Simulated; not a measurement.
# Ba2C (model cell, started as cuprite): a soft mode frozen in, part 2 of 3

Wanted: the energy along a soft mode of Ba2C (model cell, started as cuprite) and the structure at the end.

DFT PBEsol, scalar-relativistic, plane waves, PAW.

So far, highest frequency on the path or at a solved wavevector (cm⁻¹): step 2 (the dispersion) 233. Also lowest frequency on the path (cm⁻¹): step 2 -132.

The structure was built from a prototype and need not be the compound's stable phase.

## 4. The mode frozen in, largest atomic shift 0.45 Å

The atoms are moved along the unstable eigenvector, the largest shift by 0.45 Å, with the cell fixed.

input.yaml reads:

```yaml
crystal:
  lattice:
    - [6.1820686643, 0.0, 0.0]
    - [0.0, 6.1820686643, 0.0]
    - [0.0, 0.0, 12.3641373286]
  atoms:
    - { symbol: C, position: [0.0, 0.0, -0.0026879974] }
    - { symbol: C, position: [0.0, 0.0, 0.5026879974] }
    - { symbol: C, position: [0.5, 0.5, 0.2136044159] }
    - { symbol: C, position: [0.5, 0.5, 0.7863955841] }
    - { symbol: Ba, position: [0.245845819, 0.245845819, 0.1254108505] }
    - { symbol: Ba, position: [0.254154181, 0.254154181, 0.6245891495] }
    - { symbol: Ba, position: [0.754154181, 0.754154181, 0.1254108505] }
    - { symbol: Ba, position: [0.745845819, 0.745845819, 0.6245891495] }
    - { symbol: Ba, position: [0.7464172317, 0.2535827683, 0.3753543375] }
    - { symbol: Ba, position: [0.7535827683, 0.2464172317, 0.8746456625] }
    - { symbol: Ba, position: [0.2535827683, 0.7464172317, 0.3753543375] }
    - { symbol: Ba, position: [0.2464172317, 0.7535827683, 0.8746456625] }
kpoints:
  mp_grid: { grid: [6, 6, 4] }
hamiltonian:
  xc: pbesol
scf:
  occupations: { method: methfessel_paxton, width: 0.2 }
output:
  forces: true
  stress: true
  eigenvalues: true
```

The run is started by

```sh
> dft run input.yaml --threads 8 --pin off --max-ram 14336MiB --backend cpu --events-out ev --progress --plain --runs-dir out
```

Numbers of over 12 decimals in the logs are rounded to 6 here.

What it wrote:

```text
[...]
Crystal: 12 atoms, lattice volume = 472.532 Å³
Basis set: ecut = 420 eV, 9261 PW (Γ), exchange–correlation on 90×90×180 points (8 copies of the dense FFT grid, shifted against one another)
Bands: 60, of which v1, the nominal top of the filled ones, is band 48 counted from 1 (47 counted from 0)
Symmetry: 4 space group operations
[...]
k-point 0: bands = [... 44 lower, 5.7106, 5.7289, 6.2148, 6.3682, 6.5853, 6.7322, 6.8491, 7.0590, ... 8 higher]
  k-point 1: bands = [... 44 lower, 5.8930, 5.9284, 6.1066, 6.5985, 6.6536, 6.7734, 6.8370, 6.8867, ... 8 higher]
  k-point 2: bands = [... 44 lower, 6.0293, 6.0822, 6.1136, 6.6377, 6.7715, 6.7807, 6.8174, 6.8440, ... 8 higher]
  k-point 38: bands = [... 44 lower, 6.2602, 6.2781, 6.3365, 6.3882, 6.3917, 6.4598, 6.4608, 6.6751, ... 8 higher]
[key lines of the parts left out:]
SCF converged after 8 iterations
Free energy (F): -47876.023362 eV
Fermi energy:    6.406928 eV
P = ⅓ Tr σ = -0.2732 GPa (-2.732 kbar)
```

Wall time 12 s (8 threads of Arm Neoverse V2, shared host); peak memory 1.8 GiB; 94 s of CPU time.

This step gave:

- pressure: -0.2732 GPa
- energy from the undistorted cell: -10.61 meV/atom

The energy, extrapolated to zero smearing, is -10.61 meV/atom against the undistorted cell.

The run ends at a pressure of -0.27 GPa, with forces up to 0.26 eV/Å.

## 5. Energy along the mode, all amplitudes (two of the runs are shown above)

An imaginary frequency means negative curvature, so the energy should fall and then rise again as anharmonic terms take over.

Numbers from this step:

| Item | Value |
| --- | --- |
| depth at the lowest point sampled | 10.61 meV/atom |
| largest atomic shift at that point | 0.45 Å |

Table of energy from the parent by largest atomic shift:

```
largest atomic shift (Å)  energy from the parent (meV/atom)
                   0.000                                  0
                   0.040                              -0.14
                   0.080                             -0.556
                   0.140                              -1.65
                   0.220                              -3.81
                   0.320                              -7.07
                   0.450                              -10.6
                   0.600                              -10.4
```

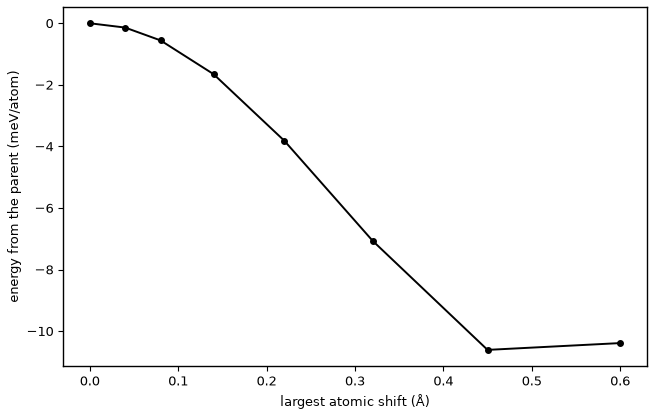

Energy from the parent against largest atomic shift.

Displacement at unit largest shift by atom:

```
atom  x (Å)  y (Å)  z (Å)  size
  C1   0.00   0.00  -0.07  0.07
  C2   0.00   0.00   0.07  0.07
  C3   0.00   0.00  -1.00  1.00
  C4   0.00   0.00   1.00  1.00
 Ba5  -0.06  -0.06   0.01  0.08
 Ba6   0.06   0.06  -0.01  0.08
 Ba7   0.06   0.06   0.01  0.08
 Ba8  -0.06  -0.06  -0.01  0.08
 Ba9  -0.05   0.05   0.01  0.07
Ba10   0.05  -0.05  -0.01  0.07
Ba11   0.05  -0.05   0.01  0.07
Ba12  -0.05   0.05  -0.01  0.07
```

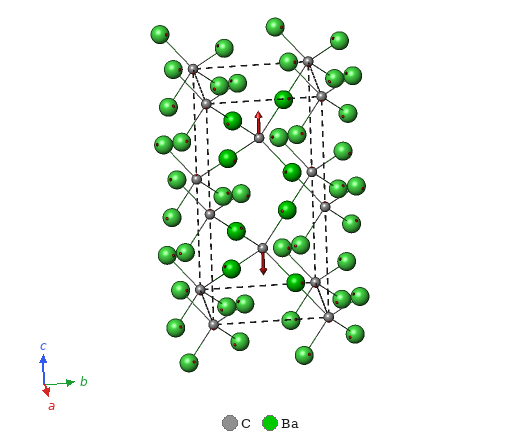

Displacement at unit largest shift as arrows, the longest 1 Å. Some periodic images of atoms are drawn too.

The lowest of the steps tried is at 0.45 Å, 10.6 meV/atom below the parent; the bottom of the well need not coincide with a step.

## 6. Relaxing from the distorted cell

Starting from the lowest point found, all atoms and the cell are let go, so that strain and other modes of the same symmetry can join in.

Changes to input.yaml since step 4:

```diff
@@ -28 +28,6 @@
   eigenvalues: true
+relax:
+  adjacent_minimum: "off"
+  f_tol: 0.002
+  max_steps: 120
+  cell: { stress_tol: 0.03 }
```

What it wrote:

```text
[...]
Crystal: 12 atoms, lattice volume = 472.532 Å³
Basis set: ecut = 420 eV, 9261 PW (Γ), exchange–correlation on 90×90×180 points (8 copies of the dense FFT grid, shifted against one another)
Bands: 60, of which v1, the nominal top of the filled ones, is band 48 counted from 1 (47 counted from 0)
Symmetry: 4 space group operations
[...]
k-points: 39 of 144 (time reversal used)
[...]
SCF iter   1: F=—  HF=-47876.125842 eV  |F-HF|=—  |Δ(HF+E_count)|=         —  Δρ=8.62e-3  dr2=1.53e0  ethr=1.77e-3  ⟨swp⟩=11.4  Hψ=13241  notcnv=0
[...]
SCF iter   8: F=-47876.023362 eV  HF=-47876.023362 eV  |F-HF|=5.99e-9  |Δ(HF+E_count)|=   9.01e-8  S|Δr|=    0.00e0  Δρ=1.65e-6  dr2=3.22e-8  ethr=1.04e-10  ⟨swp⟩=12.2  Hψ=12379  notcnv=0
SCF 1 converged in 8 iterations: F = -47876.023362 eV  dr2 = 3.22e-8
[...]
relax step   1: F+E_penalty+E_count = -47876.02336178 eV  Δ(F+E_penalty+E_count) = +0.000e0 eV  max|allowed force component| = 1.869e-1 eV/Å  Δτ_max = 0.0000 Å  P = -0.273 GPa  Ω = 472.532 Å³  (8 SCF iters, dr2 threshold 1.00e-7 eV, accepted)
Crystal: 12 atoms, lattice volume = 458.267 Å³
Basis set: ecut = 420 eV, 8957 PW (Γ), exchange–correlation on 90×90×180 points (8 copies of the dense FFT grid, shifted against one another)
[...]
SCF iter   1: F=—  HF=-47876.371706 eV  |F-HF|=—  |Δ(HF+E_count)|=         —  Δρ=1.76e-2  dr2=4.06e0  ethr=3.10e-3  ⟨swp⟩=8.5  Hψ=9384  notcnv=0
[...]
SCF iter   8: F=-47875.937041 eV  HF=-47875.937041 eV  |F-HF|=2.21e-7  |Δ(HF+E_count)|=   1.43e-6  S|Δr|=    0.00e0  Δρ=7.99e-6  dr2=7.66e-7  ethr=1.25e-9  ⟨swp⟩=11.7  Hψ=13125  notcnv=0
SCF 2 converged in 8 iterations: F = -47875.937041 eV  dr2 = 7.66e-7
relax step   2: F+E_penalty+E_count = -47875.93704090 eV  Δ(F+E_penalty+E_count) = +8.632e-2 eV  max|allowed force component| = 3.967e-1 eV/Å  Δτ_max = 0.1929 Å  P = +0.023 GPa  Ω = 458.267 Å³  energy of the carried Pulay correction = +3.721e-3 eV  (8 SCF iters, dr2 threshold 1.20e-6 eV, rejected (line search))
Crystal: 12 atoms, lattice volume = 463.472 Å³
Basis set: ecut = 420 eV, 9053 PW (Γ), exchange–correlation on 90×90×180 points (8 copies of the dense FFT grid, shifted against one another)
[...]
SCF iter  12: F=-47876.076774 eV  HF=-47876.076774 eV  |F-HF|=7.28e-12  |Δ(HF+E_count)|=  7.28e-12  S|Δr|=    0.00e0  Δρ=2.31e-8  dr2=7.17e-12  ethr=1.00e-12  ⟨swp⟩=8.2  Hψ=10216  notcnv=0
SCF 3 converged in 12 iterations: F = -47876.076774 eV  dr2 = 7.17e-12
relax step   3: F+E_penalty+E_count = -47876.07677404 eV  Δ(F+E_penalty+E_count) = -5.341e-2 eV  max|allowed force component| = 5.491e-2 eV/Å  Δτ_max = 0.0802 Å  P = -0.054 GPa  Ω = 463.472 Å³  energy of the carried Pulay correction = +2.350e-3 eV  (12 SCF iters, accepted)
[... from here on, the SCF cycles and remarks between the steps are left out ...]
relax step   4: F+E_penalty+E_count = -47876.08091315 eV  Δ(F+E_penalty+E_count) = -4.139e-3 eV  max|allowed force component| = 1.232e-1 eV/Å  Δτ_max = 0.0828 Å  P = -0.010 GPa  Ω = 461.634 Å³  energy of the carried Pulay correction = +2.833e-3 eV  (8 SCF iters, dr2 threshold 1.88e-7 eV, accepted)
relax step   5: F+E_penalty+E_count = -47876.09713798 eV  Δ(F+E_penalty+E_count) = -1.622e-2 eV  max|allowed force component| = 1.437e-1 eV/Å  Δτ_max = 0.0368 Å  P = +0.018 GPa  Ω = 461.248 Å³  energy of the carried Pulay correction = +2.934e-3 eV  (7 SCF iters, dr2 threshold 9.49e-7 eV, accepted)
relax step   6: F+E_penalty+E_count = -47876.14446877 eV  Δ(F+E_penalty+E_count) = -4.733e-2 eV  max|allowed force component| = 2.709e-1 eV/Å  Δτ_max = 0.1017 Å  P = +0.058 GPa  Ω = 459.375 Å³  energy of the carried Pulay correction = +3.428e-3 eV  (7 SCF iters, dr2 threshold 1.20e-6 eV, accepted)
relax step   7: F+E_penalty+E_count = -47876.31815400 eV  Δ(F+E_penalty+E_count) = -1.737e-1 eV  max|allowed force component| = 5.116e-1 eV/Å  Δτ_max = 0.1929 Å  P = +0.068 GPa  Ω = 455.179 Å³  energy of the carried Pulay correction = +4.542e-3 eV  (8 SCF iters, dr2 threshold 1.20e-6 eV, accepted)
relax step   8: F+E_penalty+E_count = -47876.71632797 eV  Δ(F+E_penalty+E_count) = -3.982e-1 eV  max|allowed force component| = 7.376e-1 eV/Å  Δτ_max = 0.1976 Å  P = +0.046 GPa  Ω = 447.944 Å³  energy of the carried Pulay correction = +6.486e-3 eV  (8 SCF iters, dr2 threshold 1.20e-6 eV, accepted)
relax step   9: F+E_penalty+E_count = -47877.16081824 eV  Δ(F+E_penalty+E_count) = -4.445e-1 eV  max|allowed force component| = 8.424e-1 eV/Å  Δτ_max = 0.1777 Å  P = +0.122 GPa  Ω = 437.703 Å³  energy of the carried Pulay correction = +9.292e-3 eV  (8 SCF iters, dr2 threshold 1.20e-6 eV, accepted)
relax step  10: F+E_penalty+E_count = -47877.62544637 eV  Δ(F+E_penalty+E_count) = -4.646e-1 eV  max|allowed force component| = 4.434e-1 eV/Å  Δτ_max = 0.1953 Å  P = +0.094 GPa  Ω = 427.056 Å³  energy of the carried Pulay correction = +1.228e-2 eV  (9 SCF iters, dr2 threshold 1.20e-6 eV, accepted)
relax step  11: F+E_penalty+E_count = -47877.93052474 eV  Δ(F+E_penalty+E_count) = -3.051e-1 eV  max|allowed force component| = 5.795e-1 eV/Å  Δτ_max = 0.2000 Å  P = +0.247 GPa  Ω = 412.214 Å³  energy of the carried Pulay correction = +1.656e-2 eV  (7 SCF iters, dr2 threshold 1.20e-6 eV, accepted)
relax step  12: F+E_penalty+E_count = -47878.16716223 eV  Δ(F+E_penalty+E_count) = -2.366e-1 eV  max|allowed force component| = 6.933e-1 eV/Å  Δτ_max = 0.1948 Å  P = +0.115 GPa  Ω = 408.019 Å³  energy of the carried Pulay correction = +1.779e-2 eV  (8 SCF iters, dr2 threshold 1.20e-6 eV, accepted)
relax step  13: F+E_penalty+E_count = -47878.44044454 eV  Δ(F+E_penalty+E_count) = -2.733e-1 eV  max|allowed force component| = 8.441e-1 eV/Å  Δτ_max = 0.1947 Å  P = +0.087 GPa  Ω = 401.836 Å³  energy of the carried Pulay correction = +1.964e-2 eV  (8 SCF iters, dr2 threshold 1.20e-6 eV, accepted)
relax step  14: F+E_penalty+E_count = -47878.75249201 eV  Δ(F+E_penalty+E_count) = -3.120e-1 eV  max|allowed force component| = 9.515e-1 eV/Å  Δτ_max = 0.1945 Å  P = +0.044 GPa  Ω = 396.220 Å³  energy of the carried Pulay correction = +2.133e-2 eV  (8 SCF iters, dr2 threshold 1.20e-6 eV, accepted)
relax step  15: F+E_penalty+E_count = -47879.05954545 eV  Δ(F+E_penalty+E_count) = -3.071e-1 eV  max|allowed force component| = 9.454e-1 eV/Å  Δτ_max = 0.1943 Å  P = -0.003 GPa  Ω = 391.628 Å³  energy of the carried Pulay correction = +2.274e-2 eV  (8 SCF iters, dr2 threshold 1.20e-6 eV, accepted)
relax step  16: F+E_penalty+E_count = -47879.40306544 eV  Δ(F+E_penalty+E_count) = -3.435e-1 eV  max|allowed force component| = 7.691e-1 eV/Å  Δτ_max = 0.1983 Å  P = -0.159 GPa  Ω = 391.952 Å³  energy of the carried Pulay correction = +2.264e-2 eV  (8 SCF iters, dr2 threshold 1.20e-6 eV, accepted)
relax step  17: F+E_penalty+E_count = -47879.69171253 eV  Δ(F+E_penalty+E_count) = -2.886e-1 eV  max|allowed force component| = 3.484e-1 eV/Å  Δτ_max = 0.2000 Å  P = -0.089 GPa  Ω = 390.257 Å³  energy of the carried Pulay correction = +2.316e-2 eV  (10 SCF iters, dr2 threshold 1.20e-6 eV, accepted)
relax step  18: F+E_penalty+E_count = -47879.79889849 eV  Δ(F+E_penalty+E_count) = -1.072e-1 eV  max|allowed force component| = 1.129e-1 eV/Å  Δτ_max = 0.1714 Å  P = +0.190 GPa  Ω = 387.592 Å³  energy of the carried Pulay correction = +2.398e-2 eV  (9 SCF iters, dr2 threshold 1.20e-6 eV, accepted)
relax step  19: F+E_penalty+E_count = -47879.80760317 eV  Δ(F+E_penalty+E_count) = -8.705e-3 eV  max|allowed force component| = 1.176e-2 eV/Å  Δτ_max = 0.0775 Å  P = +0.045 GPa  Ω = 389.057 Å³  energy of the carried Pulay correction = +2.353e-2 eV  (7 SCF iters, dr2 threshold 7.97e-7 eV, accepted)
relax step  20: F+E_penalty+E_count = -47879.80763774 eV  Δ(F+E_penalty+E_count) = -3.457e-5 eV  max|allowed force component| = 2.824e-3 eV/Å  Δτ_max = 0.0128 Å  P = -0.023 GPa  Ω = 390.090 Å³  energy of the carried Pulay correction = +2.321e-2 eV  (7 SCF iters, dr2 threshold 1.08e-8 eV, accepted)
relax step  21: F+E_penalty+E_count = -47879.80779480 eV  Δ(F+E_penalty+E_count) = -1.571e-4 eV  max|allowed force component| = 4.452e-4 eV/Å  Δτ_max = 0.0028 Å  P = -0.002 GPa  Ω = 389.727 Å³  energy of the carried Pulay correction = +2.332e-2 eV  (7 SCF iters, dr2 threshold 4.98e-10 eV, accepted)
relax step  22: F+E_penalty+E_count = -47879.83010466 eV  Δ(F+E_penalty+E_count) = -2.231e-2 eV  max|allowed force component| = 6.895e-4 eV/Å  Δτ_max = 0.0000 Å  P = +0.059 GPa  Ω = 389.727 Å³  stress off target by 1.10e-1 GPa  SCF on the basis re-selected at this cell (its energy is not comparable with the rows above)  (7 SCF iters)
relax step  23: F+E_penalty+E_count = -47879.83135449 eV  Δ(F+E_penalty+E_count) = -1.250e-3 eV  max|allowed force component| = 4.640e-4 eV/Å  Δτ_max = 0.0004 Å  P = +0.013 GPa  Ω = 390.928 Å³  energy of the carried Pulay correction = -3.578e-4 eV  (6 SCF iters, dr2 threshold 3.03e-8 eV, accepted)
relax step  24: F+E_penalty+E_count = -47879.83136725 eV  Δ(F+E_penalty+E_count) = -1.276e-5 eV  max|allowed force component| = 4.452e-4 eV/Å  Δτ_max = 0.0004 Å  P = +0.000 GPa  Ω = 391.294 Å³  energy of the carried Pulay correction = -4.650e-4 eV  (8 SCF iters, accepted)
Basis set: ecut = 420 eV, 7661 PW (Γ), exchange–correlation on 96×96×120 points (8 copies of the dense FFT grid, shifted against one another)
[...]
SCF iter   4: F=-47879.831879 eV  HF=-47879.831879 eV  |F-HF|=7.28e-12  |Δ(HF+E_count)|=   3.70e-9  S|Δr|=    0.00e0  Δρ=6.71e-8  dr2=7.07e-12  ethr=1.00e-12  ⟨swp⟩=4.9  Hψ=10690  notcnv=0
SCF 25 converged in 4 iterations: F = -47879.831879 eV  dr2 = 7.07e-12
relax step  25: F+E_penalty+E_count = -47879.83187941 eV  Δ(F+E_penalty+E_count) = -5.122e-4 eV  max|allowed force component| = 4.359e-4 eV/Å  Δτ_max = 0.0000 Å  P = +0.002 GPa  Ω = 391.294 Å³  stress off target by 4.75e-3 GPa  SCF on the basis re-selected at this cell (its energy is not comparable with the rows above)  (4 SCF iters)
[...]
SCF converged after 4 iterations
[...]
Free energy (F): -47879.831879 eV
[...]
Internal energy: -47879.863098 eV  (E = F + TS)
E sigma→0 (E₀):  -47879.839684 eV
Entropy (-TS):   0.031219 eV (2.602 meV/atom)
Fermi energy:    8.183704 eV
[...]
--- Forces (eV/Å), atoms counted from 1 ---
  atom   1  C     -0.00000000    -0.00000000     0.00022050
  atom   2  C      0.00000000     0.00000000     0.00015887
  atom   3  C      0.00000000    -0.00000000     0.00026649
  atom   4  C     -0.00000000    -0.00000000     0.00007336
  atom   5  Ba     0.00029970     0.00029970    -0.00011097
  atom   6  Ba     0.00043588     0.00043588    -0.00034852
  atom   7  Ba    -0.00029970    -0.00029970    -0.00011097
  atom   8  Ba    -0.00043588    -0.00043588    -0.00034852
  atom   9  Ba    -0.00028445     0.00028445    -0.00006031
  atom  10  Ba     0.00004316    -0.00004316     0.00016018
  atom  11  Ba     0.00028445    -0.00028445    -0.00006031
  atom  12  Ba    -0.00004316     0.00004316     0.00016018
  max |Σ_I F_I| component: 3.25e-9 eV/Å
--- Stress (GPa, compression-positive) ---
        0.004259      -0.000495       0.000000
       -0.000495       0.004259      -0.000000
       -0.000000       0.000000      -0.002353
  P = ⅓ Tr σ = 0.0021 GPa (0.021 kbar)
--- Band table (eV; the first three rows and the last of 39) ---
  k-point 0: bands = [... 44 lower, 7.8539, 7.8540, 8.1137, 8.1649, 8.1650, 8.6054, 8.6056, 8.8694, ... 8 higher]
  k-point 1: bands = [... 44 lower, 7.8518, 8.0249, 8.0276, 8.0570, 8.0571, 8.3226, 8.7947, 9.0009, ... 8 higher]
  k-point 2: bands = [... 44 lower, 7.8765, 7.8765, 7.8765, 7.8766, 8.0194, 8.0194, 9.0538, 9.0538, ... 8 higher]
  k-point 38: bands = [... 44 lower, 7.5210, 7.5210, 7.5211, 7.5212, 8.3948, 8.3948, 8.3948, 8.3949, ... 8 higher]
--- Relaxed structure (23 steps of the walk, 22 accepted, 2 SCFs on fresh bases) ---
  F+E_penalty+E_count = -47879.83187941 eV   max|allowed force component| = 4.359e-4 eV/Å   (the final SCF, on the basis selected at the relaxed cell)
  cell:  # Å, volume = 391.2943 Å³
    - [6.756738, 0.000123047, 0]
    - [0.000123047, 6.756738, 0]
    - [0, 0, 8.570958]
  atoms:
    - { symbol: C, position: [0, -4.391770922805206e-19, 0.083310] }
    - { symbol: C, position: [0, -4.3917709228051825e-19, 0.583316] }
    - { symbol: C, position: [0.5, 0.5, 0.333344] }
    - { symbol: C, position: [0.5, 0.5, 0.833346] }
    - { symbol: Ba, position: [0.310458, 0.310458, 0.083342] }
    - { symbol: Ba, position: [0.310454, 0.310454, 0.583349] }
    - { symbol: Ba, position: [0.689542, 0.689542, 0.083342] }
    - { symbol: Ba, position: [0.689546, 0.689546, 0.583349] }
    - { symbol: Ba, position: [0.810469, 0.189531, 0.333328] }
    - { symbol: Ba, position: [0.810459, 0.189541, 0.833323] }
    - { symbol: Ba, position: [0.189531, 0.810469, 0.333328] }
    - { symbol: Ba, position: [0.189541, 0.810459, 0.833323] }
```

Run time: 6.5 min. Hardware: 8 threads; peak memory 2 GiB; 51 min of CPU time.

[end of part 2 of 3]

[Logs are printed without paths, hosts, clocks, repeated set-up lines and the standing remarks that a program may print on its own settings, such as how far it seeks lower states.]

[Hosts, paths, dates, database ids (printed as entryN), source tags and the programs' standing remarks are cut or masked in the printed files.]
